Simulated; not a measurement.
# ClGaH3NO: the cost of one run

Program: an electronic-structure code. Level of theory: RHF/def2-SVP. These are calculated values, not measurements.

## 1. Starting point

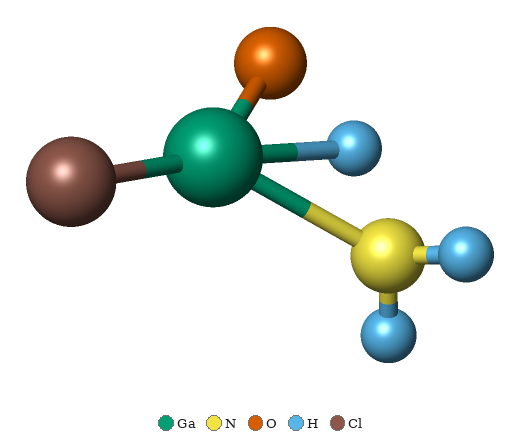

Start, viewed from a free direction; gallium teal, nitrogen yellow, oxygen orange, hydrogen blue, chlorine brown.

Structure file:

```xyz
7

Ga   -0.7357    0.4589    0.8132
N     0.5499   -0.2454   -0.8978
O     0.2825   -0.6988    1.5406
H     0.7210   -0.7538    0.3381
Cl   -2.2937    1.7938    1.1268
H     0.1835   -0.8660   -1.6130
H     1.2927    0.3113   -1.3080
```

## 2. A restrained relaxation towards end A

Springs on the bonds that form and break draw the guess towards this end; the thresholds are loose.

Contents of input.yaml:

```yaml
crystal:
  periodic: [false, false, false]
  atoms:
    - { symbol: Ga, position_ang: [-0.7357, 0.4589, 0.8132] }
    - { symbol: "N", position_ang: [0.5499, -0.2454, -0.8978] }
    - { symbol: O, position_ang: [0.2825, -0.6988, 1.5406] }
    - { symbol: H, position_ang: [0.721, -0.7538, 0.3381] }
    - { symbol: Cl, position_ang: [-2.2937, 1.7938, 1.1268] }
    - { symbol: H, position_ang: [0.1835, -0.866, -1.613] }
    - { symbol: H, position_ang: [1.2927, 0.3113, -1.308] }
basis:
  gaussian: { orbitals: def2-SVP }
hamiltonian:
  xc: hf
relax:
  f_tol: 0.15
  max_steps: 25
  restrain:
    - { distance: [3, 1], at: 2.32, k: 30.0 }
    - { distance: [0, 1], at: 1.93, k: 30.0 }
    - { distance: [3, 2], at: 0.97, k: 30.0 }
```

Launch:

```
> dft run input.yaml --threads 2 --pin off --max-ram 3072MiB --backend cpu --events-out ev --progress --plain --runs-dir out
```

What time and memory should one allow on 2 threads of Intel Xeon 6975P-C (Granite Rapids), shared host?

About 16 s, with a peak of 0.22 GiB.
